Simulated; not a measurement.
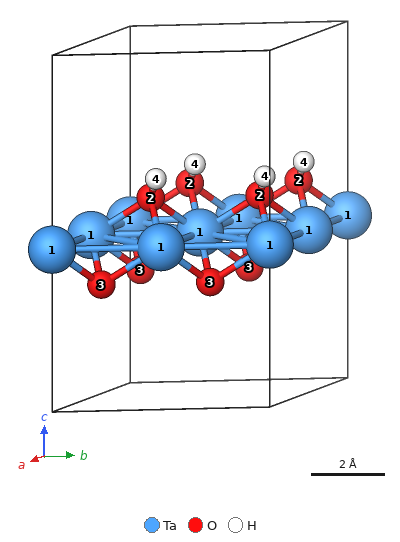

*The input geometry (ball-and-stick view of the 2 × 2 repeat of the cell, with the vacuum cut short, seen slightly off an axis; atoms are numbered from 1 in the order of the input). An atom can appear more than once, as a periodic image.*

## Run report: TaHO2, geometry relaxation (part 1 of 2)

TaHO2 (slab, 4 atoms in the cell), computed with DFT PBE+D3(BJ), scalar-relativistic, plane waves, PAW, PAW set soft_1, spin-polarised.

The input holds or restrains some coordinates. Forces given for the steps count only the free coordinates. Figures and captions count atoms from 1; the log counts them from 0 in places.

### The input
```yaml
crystal:
  lattice:
    - [3.028350806, 0.0, 0.0]
    - [-1.514175403, 2.6226287296, 0.0]
    - [0.0, 0.0, 17.7525761557]
  atoms:
    - { symbol: Ta, position: [0.0, 0.0, 0.2887630524] }
    - { symbol: O, position: [0.3333333333, 0.6666666667, 0.3522066939] }
    - { symbol: O, position: [0.6666666667, 0.3333333333, 0.2253194108] }
    - { symbol: H, position: [0.6666666667, 0.8333333333, 0.38846411], spin: 1.0 }
basis:
  ecutwfc: 420
kpoints:
  mp_grid: { grid: [9, 9, 1] }
hamiltonian:
  xc: pbe
  pseudopotentials: { kind: paw, paw: { folder: soft_1 } }
  dispersion: d3bj
scf:
  occupations: { method: gaussian, width: 0.1 }
output:
  forces: true
  eigenvalues: true
  populations: true
magnetization:
  spin_polarized: true
relax:
  adjacent_minimum: "off"
  f_tol: 0.025
  max_steps: 16
  constraints: [{ sites: [0, 1, 2] }, { sites: [3], fix: xy }]
efield:
  axis: 3
  dipole_correction: true
  ramp_width: 0.04
```

Hardware: 1 thread of Arm Neoverse V2, 24 GiB of memory available, shared host.

Command:
```bash
dft run input.yaml --threads 1 --pin off --max-ram 3072MiB --backend cpu --events-out ev --progress --plain --runs-dir out
```

### The program's output
```
Engine: dft, aarch64-unknown-linux-gnu
Pseudopotentials: kind: paw
Pseudopotential: Ta, paw, valence charge 13, recommended cutoff 420 eV (normal), [file]
Pseudopotential: O, paw, valence charge 6, recommended cutoff 420 eV (normal), [file]
Pseudopotential: H, paw, valence charge 1, recommended cutoff 420 eV (normal), [file]
Functional definition: PBE
  parameter kappa = 0.804
  parameter beta = 0.06672455060314922
  exchange = pbe_x(kappa = kappa, mu = beta*pi^2/3)
  correlation = pbe_c(beta = beta)
Crystal: 4 atoms, lattice volume = 140.995 Å³
Basis set: ecut = 420 eV, 2723 PW (Γ), exchange–correlation on 48×48×240 points (8 copies of the dense FFT grid, shifted against one another)
Bands: 18, of which v1, the nominal top of the filled ones, is band 13 counted from 1 (12 counted from 0)
Symmetry: 2 space group operations
k-points: 25 of 81 (time reversal used)
Non-local potential: Ta, projectors of the file, l = 0: 3, l = 1: 2, l = 2: 2, l = 3: 1
Non-local potential: O, projectors of the file, l = 0: 2, l = 1: 2, l = 2: 1
Non-local potential: H, projectors of the file, l = 0: 2, l = 1: 1
PAW form: soft (Blöchl's): semilocal exchange-correlation on the pseudo side does not see the compensation charge
PAW one-centre angular grid: Ta, 590 points (default); XC on 64 Gauss nodes
PAW one-centre angular grid: O, 110 points (default); XC on 64 Gauss nodes
PAW one-centre angular grid: H, 110 points (default); XC on 64 Gauss nodes
Initial density: superposition of atomic densities (neutral atoms: chi_scale 0, normalization atom)
Starting moments: Σ|m| = 1 μB on 1 of 4 sites
Initial wavefunctions: pseudopotential atomic-orbital guess
Functional: x = pbe(κ = 0.804, μ = 0.2195149727645171), c = pbe(β = 0.06672455060314922)
SCF iter   1: F=—  HF=-11086.499452 eV  |F-HF|=—  |Δ(HF+E_count)|=         —  Δρ=4.51e-2 (↑4.39e-2 ↓4.51e-2)  dr2=1.15e1  dr2_m=2.79e-1  M=0.126 μB ∫|m|=0.332 μB  β_m=0.30  ethr=3.10e-3  p=-0.000 e·Å  D=-6.22e-7 V/Å  ΔV_dip=0.00 eV  dr2_dipole=5.74e-1  V_vac-E_F(+/−)=5.57/5.57 eV  ⟨swp⟩=7.7  Hψ=5228  notcnv=0
efield: sawtooth ramp at fractional position 0.7869 (placed from the atoms, in the widest stretch of the axis that holds none; the zero of the levels goes with the place), width 0.0400; the density the first Hamiltonian is built on has a dipole p = -0.000 e·Å; the dipole correction subtracts the counter field D = -6.22e-7 V/Å, which shifts the + side's vacuum level by +0.00 eV against the − side's; the planar-averaged density in the ramp window peaks in size at 1.0e-6 e/Å³
preconditioner: auto → LDOS  [metal: Δε(μ)=0.081 eV  Ē_g=11.176 eV  σ=0.100 eV  W_gap=0.41  n_scr=10 (ndim 8)  ℏωp=11.7 eV  f_vac=0.676  D(μ)=0.90/eV (n_scr^D=6)]
spin=Collinear: LDOS preconditioning applied to the charge; magnetization (m = ρ↑ − ρ↓) channel mixes plain (no charge-response kernel on spin).
SCF iter   2: F=—  HF=-11084.455268 eV  |F-HF|=—  |Δ(HF+E_count)|=    2.04e0  Δρ=2.22e-2 (↑2.06e-2 ↓2.22e-2)  dr2=2.31e0  dr2_m=1.47e-1  M=0.097 μB ∫|m|=0.329 μB  β_m=0.30  ethr=3.10e-3  p=0.080 e·Å  D=1.03e-1 V/Å  ΔV_dip=-1.83 eV  dr2_dipole=7.14e-2  V_vac-E_F(+/−)=3.73/5.56 eV  ⟨swp⟩=3.1  Hψ=2162  notcnv=0  defer=33  κ⁻¹=1.0e0(r=1)
preconditioner: auto → none  [insulator: Δε(μ)=0.143 eV  Ē_g=11.994 eV  σ=0.100 eV  W_gap=0.65  n_scr=10 (ndim 8)  ℏωp=12.5 eV  f_vac=0.684  D(μ)=0.80/eV (n_scr^D=4)  ε∞_Penn≈2.1]
SCF iter   3: F=—  HF=-11084.060523 eV  |F-HF|=—  |Δ(HF+E_count)|=   3.95e-1  Δρ=1.17e-2 (↑1.15e-2 ↓1.17e-2)  dr2=2.84e-1  dr2_m=9.30e-2  M=0.081 μB ∫|m|=0.246 μB  β_m=0.30  ethr=3.10e-3  p=0.112 e·Å  D=1.44e-1 V/Å  ΔV_dip=-2.55 eV  dr2_dipole=3.89e-2  V_vac-E_F(+/−)=2.90/5.45 eV  ⟨swp⟩=2.2  Hψ=1970  notcnv=0  defer=32  κ⁻¹=9.7e-2(r=2)
SCF iter   4: F=—  HF=-11084.111099 eV  |F-HF|=—  |Δ(HF+E_count)|=   5.06e-2  Δρ=9.90e-3 (↑7.70e-3 ↓9.90e-3)  dr2=1.54e-1  dr2_m=4.95e-2  M=0.089 μB ∫|m|=0.246 μB  β_m=0.30  ethr=1.09e-3  p=0.156 e·Å  D=2.00e-1 V/Å  ΔV_dip=-3.55 eV  dr2_dipole=1.94e-2  V_vac-E_F(+/−)=2.21/5.76 eV  ⟨swp⟩=2.9  Hψ=1634  notcnv=0  defer=32  κ⁻¹=9.8e-3(r=3)
SCF iter   5: F=—  HF=-11084.143015 eV  |F-HF|=—  |Δ(HF+E_count)|=   3.19e-2  Δρ=5.85e-3 (↑5.40e-3 ↓5.85e-3)  dr2=4.56e-2  dr2_m=3.17e-2  M=0.063 μB ∫|m|=0.198 μB  β_m=0.30  ethr=5.93e-4  p=0.130 e·Å  D=1.67e-1 V/Å  ΔV_dip=-2.97 eV  dr2_dipole=5.70e-3  V_vac-E_F(+/−)=2.49/5.46 eV  ⟨swp⟩=3.2  Hψ=1513  notcnv=0  defer=32  κ⁻¹=2.3e-3(r=4)
SCF iter   6: F=—  HF=-11084.163792 eV  |F-HF|=—  |Δ(HF+E_count)|=   2.08e-2  Δρ=4.04e-3 (↑3.72e-3 ↓4.04e-3)  dr2=1.56e-3  dr2_m=1.89e-2  M=0.059 μB ∫|m|=0.178 μB  β_m=0.30  ethr=1.75e-4  p=0.140 e·Å  D=1.79e-1 V/Å  ΔV_dip=-3.18 eV  dr2_dipole=2.38e-4  V_vac-E_F(+/−)=2.31/5.50 eV  ⟨swp⟩=2.0  Hψ=1573  notcnv=0  defer=33  κ⁻¹=8.8e-4(r=5)
SCF iter   7: F=—  HF=-11084.178680 eV  |F-HF|=—  |Δ(HF+E_count)|=   1.49e-2  Δρ=3.07e-3 (↑2.97e-3 ↓3.07e-3)  dr2=5.32e-4  dr2_m=1.17e-2  M=0.051 μB ∫|m|=0.156 μB  β_m=0.43  ethr=5.98e-6  p=0.137 e·Å  D=1.76e-1 V/Å  ΔV_dip=-3.12 eV  dr2_dipole=1.34e-4  V_vac-E_F(+/−)=2.33/5.45 eV  ⟨swp⟩=2.9  Hψ=1637  notcnv=0  defer=33
Mixer restart at iter 7: flushing history
spin-set hold released at iteration 7 (site moments contracting): the magnetisation degrees of freedom join the quasi-Newton model from the next iteration; the mixer history was flushed
SCF iter   8: F=—  HF=-11084.190892 eV  |F-HF|=—  |Δ(HF+E_count)|=   1.22e-2  Δρ=2.20e-3 (↑2.20e-3 ↓2.11e-3)  dr2=1.81e-3  dr2_m=5.84e-3  M=0.040 μB ∫|m|=0.127 μB  β_m=0.45  ethr=2.04e-6  p=0.133 e·Å  D=1.70e-1 V/Å  ΔV_dip=-3.02 eV  dr2_dipole=3.56e-4  V_vac-E_F(+/−)=2.38/5.41 eV  ⟨swp⟩=3.0  Hψ=1683  notcnv=0  defer=33  κ⁻¹=1.0e0(r=1)
density mixer auto → broyden: no gap read (density of states about μ 1.09 of a free-electron gas's, 10 screened modes)
SCF iter   9: F=—  HF=-11084.197310 eV  |F-HF|=—  |Δ(HF+E_count)|=   6.42e-3  Δρ=1.78e-3 (↑1.40e-3 ↓1.78e-3)  dr2=5.85e-3  dr2_m=3.03e-3  M=0.038 μB ∫|m|=0.110 μB  β_m=0.34  ethr=2.04e-6  p=0.139 e·Å  D=1.78e-1 V/Å  ΔV_dip=-3.17 eV  dr2_dipole=1.51e-3  V_vac-E_F(+/−)=2.31/5.48 eV  ⟨swp⟩=3.2  Hψ=1780  notcnv=0  defer=33  κ⁻¹=7.5e-2(r=2)
SCF iter  10: F=—  HF=-11084.203867 eV  |F-HF|=—  |Δ(HF+E_count)|=   6.56e-3  Δρ=5.01e-4 (↑5.01e-4 ↓4.70e-4)  dr2=9.76e-5  dr2_m=2.94e-4  M=0.018 μB ∫|m|=0.061 μB  β_m=0.33  ethr=2.04e-6  p=0.133 e·Å  D=1.71e-1 V/Å  ΔV_dip=-3.04 eV  dr2_dipole=1.30e-5  V_vac-E_F(+/−)=2.39/5.43 eV  ⟨swp⟩=3.0  Hψ=1781  notcnv=0  defer=33  κ⁻¹=5.0e-3(r=3)
SCF iter  11: F=—  HF=-11084.204323 eV  |F-HF|=—  |Δ(HF+E_count)|=   4.55e-4  Δρ=4.16e-4 (↑3.98e-4 ↓4.16e-4)  dr2=7.45e-6  dr2_m=2.12e-4  M=0.016 μB ∫|m|=0.053 μB  β_m=0.77  ethr=6.01e-8  p=0.134 e·Å  D=1.72e-1 V/Å  ΔV_dip=-3.05 eV  dr2_dipole=7.32e-7  V_vac-E_F(+/−)=2.38/5.43 eV  ⟨swp⟩=11.5  Hψ=6554  notcnv=0  κ⁻¹=5.4e-4(r=4)
SCF iter  12: F=—  HF=-11084.205335 eV  |F-HF|=—  |Δ(HF+E_count)|=   1.01e-3  Δρ=1.64e-4 (↑1.64e-4 ↓1.57e-4)  dr2=9.13e-6  dr2_m=3.24e-5  M=0.007 μB ∫|m|=0.021 μB  β_m=1.20  ethr=2.87e-8  p=0.135 e·Å  D=1.73e-1 V/Å  ΔV_dip=-3.07 eV  dr2_dipole=2.20e-6  V_vac-E_F(+/−)=2.37/5.43 eV  ⟨swp⟩=12.2  Hψ=5700  notcnv=0  κ⁻¹=1.1e-4(r=5)
SCF iter  13: F=—  HF=-11084.205464 eV  |F-HF|=—  |Δ(HF+E_count)|=   1.29e-4  Δρ=5.89e-5 (↑5.89e-5 ↓5.79e-5)  dr2=3.05e-6  dr2_m=3.99e-6  M=0.003 μB ∫|m|=0.007 μB  β_m=1.20  ethr=2.87e-8  p=0.134 e·Å  D=1.72e-1 V/Å  ΔV_dip=-3.06 eV  dr2_dipole=4.79e-7  V_vac-E_F(+/−)=2.38/5.43 eV  ⟨swp⟩=9.4  Hψ=4778  notcnv=0  κ⁻¹=9.9e-5(r=6)
SCF iter  14: F=—  HF=-11084.205481 eV  |F-HF|=—  |Δ(HF+E_count)|=   1.68e-5  Δρ=2.59e-5 (↑2.03e-5 ↓2.59e-5)  dr2=1.79e-6  dr2_m=5.01e-7  M=0.001 μB ∫|m|=0.002 μB  β_m=0.77  ethr=1.17e-8  p=0.134 e·Å  D=1.72e-1 V/Å  ΔV_dip=-3.05 eV  dr2_dipole=3.44e-7  V_vac-E_F(+/−)=2.38/5.43 eV  ⟨swp⟩=7.3  Hψ=3976  notcnv=0  κ⁻¹=4.4e-6(r=7)
SCF iter  15: F=—  HF=-11084.205487 eV  |F-HF|=—  |Δ(HF+E_count)|=   5.34e-6  Δρ=5.86e-6 (↑5.20e-6 ↓5.86e-6)  dr2=4.91e-8  dr2_m=3.11e-8  M=0.000 μB ∫|m|=0.001 μB  β_m=0.30  ethr=6.88e-9  p=0.134 e·Å  D=1.72e-1 V/Å  ΔV_dip=-3.06 eV  dr2_dipole=1.37e-8  V_vac-E_F(+/−)=2.37/5.43 eV  ⟨swp⟩=6.0  Hψ=3661  notcnv=0  κ⁻¹=3.9e-7(r=8)
SCF iter  16: F=—  HF=-11084.205489 eV  |F-HF|=—  |Δ(HF+E_count)|=   1.93e-6  Δρ=1.97e-6 (↑1.95e-6 ↓1.97e-6)  dr2=1.15e-8  dr2_m=4.15e-9  M=0.000 μB ∫|m|=0.000 μB  β_m=0.77  ethr=1.89e-10  p=0.134 e·Å  D=1.72e-1 V/Å  ΔV_dip=-3.06 eV  dr2_dipole=2.38e-9  V_vac-E_F(+/−)=2.37/5.43 eV  ⟨swp⟩=4.5  Hψ=3051  notcnv=0  κ⁻¹=1.5e-8(r=8)
SCF iter  17: F=-11084.205489 eV  HF=-11084.205489 eV  |F-HF|=4.73e-8  |Δ(HF+E_count)|=   1.64e-7  Δρ=9.53e-7 (↑9.53e-7 ↓8.53e-7)  dr2=1.69e-9  dr2_m=8.77e-10  M=-0.000 μB ∫|m|=0.000 μB  ethr=4.41e-11  p=0.134 e·Å  D=1.72e-1 V/Å  ΔV_dip=-3.06 eV  dr2_dipole=3.80e-10  V_vac-E_F(+/−)=2.37/5.43 eV  ⟨swp⟩=2.9  Hψ=2018  notcnv=0
WARN: the starting moments were not kept: the SCF closed with an absolute magnetisation of 6.9e-5 μB, where they sum to 1 μB in size (1 site). That is at most 0.1 of that sum. Measured as dr2_m measures the in/out step, that magnetisation stands 1.5e-9 eV from none, at or under the dr2_threshold of 1.6e-5 eV: it is no larger than a step whose dr2_m would equal this threshold. The system may hold no moment; this SCF shows only that its start led to no more than that. To try another start: raise the starting moments (crystal.atoms[].spin, magnetization.per_species, magnetization.initial_magnetization, or on a non-collinear deck that types none of these the spinor_matrix: blocks that start its atoms; where the total moment is fixed, keep their sum and leave initial_magnetization as it is; typed ones take the place of any that the run laid by itself, positive ones on a crystal's lanthanoids without a Hubbard term where scf.initial_density.shell_occupations: [] is typed) or, if the notice of its spin-set hold's release reads "site moments contracting" or "site moments show no strong build", lengthen the hold (scf.mixing.spin_hold: { on: { confirm: 4 } }). Each may lead to a state that holds a moment. A second SCF, from the converged charge density, with the starting moments and any scf.initial_density.shell_occupations laid on it anew, would have followed, and was not run: the deck does not ask for one (magnetization.retry_lost_moments is false, the default). To let it run, set magnetization.retry_lost_moments: true and run the deck again, where that key's refused combinations let it; where memory then withholds it, that run's warning says so.
SCF 1 converged in 17 iterations: F = -11084.205489 eV  dr2 = 1.69e-9
  greatest PAW one-centre occupation: 0.999 electrons in one spin orbital (limit 2), on the Ta atom at site 0 (counted from 0), in its partial waves of l = 0
relax step   1: F+E_penalty+E_count = -11084.20548871 eV  Δ(F+E_penalty+E_count) = +0.000e0 eV  max|allowed force component| = 4.311e-1 eV/Å  Δτ_max = 0.0000 Å  (17 SCF iters, dr2 threshold 1.56e-5 eV, accepted)
Initial density: handed on by an earlier stage of this run
Starting moments: Σ|m| = 1 μB on 1 of 4 sites; this step starts from the density that it was given
Initial wavefunctions: those handed on with the density
iter 1 solved again at ethr=9.20e-6 eV; its pass at ethr=3.10e-3 eV (dr2=2.39e-3 eV) is discarded
SCF iter   1: F=—  HF=-11084.210653 eV  |F-HF|=—  |Δ(HF+E_count)|=         —  Δρ=1.11e-3 (↑6.94e-4 ↓1.11e-3)  dr2=2.35e-3  dr2_m=7.69e-4  M=0.002 μB ∫|m|=0.015 μB  β_m=0.30  ethr=9.20e-6  p=0.134 e·Å  D=1.72e-1 V/Å  ΔV_dip=-3.06 eV  dr2_dipole=4.87e-4  V_vac-E_F(+/−)=2.37/5.43 eV  ⟨swp⟩=2.0  Hψ=3416  notcnv=0  defer=29
efield: sawtooth ramp at fractional position 0.7869 (handed on by an earlier solve), width 0.0400; the density the first Hamiltonian is built on has a dipole p = 0.134 e·Å; the dipole correction subtracts the counter field D = 1.72e-1 V/Å, which shifts the + side's vacuum level by -3.06 eV against the − side's; the planar-averaged density in the ramp window peaks in size at 2.2e-6 e/Å³
preconditioner: auto → LDOS  [metal: Δε(μ)=0.027 eV  Ē_g=12.684 eV  σ=0.100 eV  W_gap=0.15  n_scr=10 (ndim 8)  ℏωp=13.3 eV  f_vac=0.698  D(μ)=0.98/eV (n_scr^D=6)]
spin=Collinear: LDOS preconditioning applied to the charge; magnetization (m = ρ↑ − ρ↓) channel mixes plain (no charge-response kernel on spin).
SCF iter   2: F=—  HF=-11084.211402 eV  |F-HF|=—  |Δ(HF+E_count)|=   7.49e-4  Δρ=7.99e-4 (↑4.95e-4 ↓7.99e-4)  dr2=9.43e-4  dr2_m=4.10e-4  M=0.002 μB ∫|m|=0.013 μB  β_m=0.63  ethr=9.04e-6  p=0.133 e·Å  D=1.71e-1 V/Å  ΔV_dip=-3.03 eV  dr2_dipole=1.77e-4  V_vac-E_F(+/−)=2.39/5.42 eV  ⟨swp⟩=1.2  Hψ=876  notcnv=0  defer=29
density mixer auto → msr1: a metal under ldos (density of states about μ 1.11 of a free-electron gas's, 10 screened modes)
SCF iter   3: F=—  HF=-11084.212436 eV  |F-HF|=—  |Δ(HF+E_count)|=   1.03e-3  Δρ=1.24e-4 (↑1.24e-4 ↓1.10e-4)  dr2=1.42e-5  dr2_m=1.54e-5  M=0.001 μB ∫|m|=0.005 μB  β_m=0.74  ethr=3.63e-6  p=0.131 e·Å  D=1.68e-1 V/Å  ΔV_dip=-2.98 eV  dr2_dipole=3.00e-6  V_vac-E_F(+/−)=2.44/5.42 eV  ⟨swp⟩=2.0  Hψ=1359  notcnv=0  defer=29
iter 4 did not close the SCF: its close was put off for a magnetic moment that had not settled (scf_convergence_deferred on its scf_iter line)
SCF iter   4: F=-11084.212493 eV  HF=-11084.212488 eV  |F-HF|=4.81e-6  |Δ(HF+E_count)|=   5.24e-5  Δρ=4.29e-5 (↑4.29e-5 ↓3.79e-5)  dr2=8.70e-7  dr2_m=1.83e-6  M=0.000 μB ∫|m|=0.003 μB  β_m=0.83  ethr=4.47e-8  p=0.131 e·Å  D=1.68e-1 V/Å  ΔV_dip=-2.97 eV  dr2_dipole=1.28e-8  V_vac-E_F(+/−)=2.44/5.42 eV  ⟨swp⟩=11.1  Hψ=4968  notcnv=0
iter 5 did not close the SCF: its close was put off for a magnetic moment that had not settled (scf_convergence_deferred on its scf_iter line)
SCF iter   5: F=-11084.212496 eV  HF=-11084.212495 eV  |F-HF|=2.28e-7  |Δ(HF+E_count)|=   7.24e-6  Δρ=1.92e-5 (↑1.84e-5 ↓1.92e-5)  dr2=5.10e-7  dr2_m=3.36e-7  M=0.000 μB ∫|m|=0.002 μB  β_m=0.89  ethr=3.35e-9  p=0.130 e·Å  D=1.67e-1 V/Å  ΔV_dip=-2.97 eV  dr2_dipole=3.04e-8  V_vac-E_F(+/−)=2.45/5.42 eV  ⟨swp⟩=4.5  Hψ=4104  notcnv=0
iter 6 did not close the SCF: its close was put off for a magnetic moment that had not settled (scf_convergence_deferred on its scf_iter line)
SCF iter   6: F=-11084.212496 eV  HF=-11084.212496 eV  |F-HF|=1.55e-7  |Δ(HF+E_count)|=   1.02e-6  Δρ=1.27e-5 (↑1.16e-5 ↓1.27e-5)  dr2=3.73e-7  dr2_m=8.87e-8  M=0.000 μB ∫|m|=0.001 μB  β_m=0.86  ethr=1.96e-9  p=0.130 e·Å  D=1.67e-1 V/Å  ΔV_dip=-2.97 eV  dr2_dipole=8.45e-9  V_vac-E_F(+/−)=2.45/5.42 eV  ⟨swp⟩=3.6  Hψ=3688  notcnv=0
iter 7 did not close the SCF: its close was put off for a magnetic moment that had not settled (scf_convergence_deferred on its scf_iter line)
SCF iter   7: F=-11084.212497 eV  HF=-11084.212497 eV  |F-HF|=3.00e-8  |Δ(HF+E_count)|=   2.21e-7  Δρ=5.54e-6 (↑5.54e-6 ↓4.33e-6)  dr2=3.07e-8  dr2_m=2.55e-8  M=0.000 μB ∫|m|=0.001 μB  β_m=0.89  ethr=1.44e-9  p=0.130 e·Å  D=1.67e-1 V/Å  ΔV_dip=-2.97 eV  dr2_dipole=2.33e-10  V_vac-E_F(+/−)=2.45/5.42 eV  ⟨swp⟩=3.0  Hψ=2814  notcnv=0
iter 8 did not close the SCF: its close was put off for a magnetic moment that had not settled (scf_convergence_deferred on its scf_iter line)
SCF iter   8: F=-11084.212497 eV  HF=-11084.212497 eV  |F-HF|=1.05e-8  |Δ(HF+E_count)|=   9.44e-8  Δρ=2.40e-6 (↑2.36e-6 ↓2.40e-6)  dr2=2.65e-9  dr2_m=6.86e-9  M=0.000 μB ∫|m|=0.000 μB  β_m=0.94  ethr=1.18e-10  p=0.130 e·Å  D=1.67e-1 V/Å  ΔV_dip=-2.97 eV  dr2_dipole=4.25e-10  V_vac-E_F(+/−)=2.45/5.42 eV  ⟨swp⟩=1.7  Hψ=2945  notcnv=0
SCF iter   9: F=-11084.212497 eV  HF=-11084.212497 eV  |F-HF|=1.36e-9  |Δ(HF+E_count)|=   2.74e-8  Δρ=1.17e-6 (↑1.17e-6 ↓9.48e-7)  dr2=1.11e-9  dr2_m=1.20e-9  M=0.000 μB ∫|m|=0.000 μB  ethr=1.02e-11  p=0.130 e·Å  D=1.67e-1 V/Å  ΔV_dip=-2.97 eV  dr2_dipole=7.83e-11  V_vac-E_F(+/−)=2.45/5.42 eV  ⟨swp⟩=1.2  Hψ=3111  notcnv=0
the starting moments were not kept: the SCF closed with an absolute magnetisation of 1.1e-4 μB, where they sum to 1 μB in size (1 site). That is at most 0.1 of that sum. Measured as dr2_m measures the in/out step, that magnetisation stands 3.1e-9 eV from none, at or under the dr2_threshold of 1.2e-5 eV: it is no larger than a step whose dr2_m would equal this threshold.
SCF 2 converged in 9 iterations: F = -11084.212497 eV  dr2 = 1.11e-9
```

The PBE+D3(BJ) relaxation behind this (4 atoms in its input) took 65 s on one thread of Arm Neoverse V2. The machine was shared with other jobs. The program was a development build.
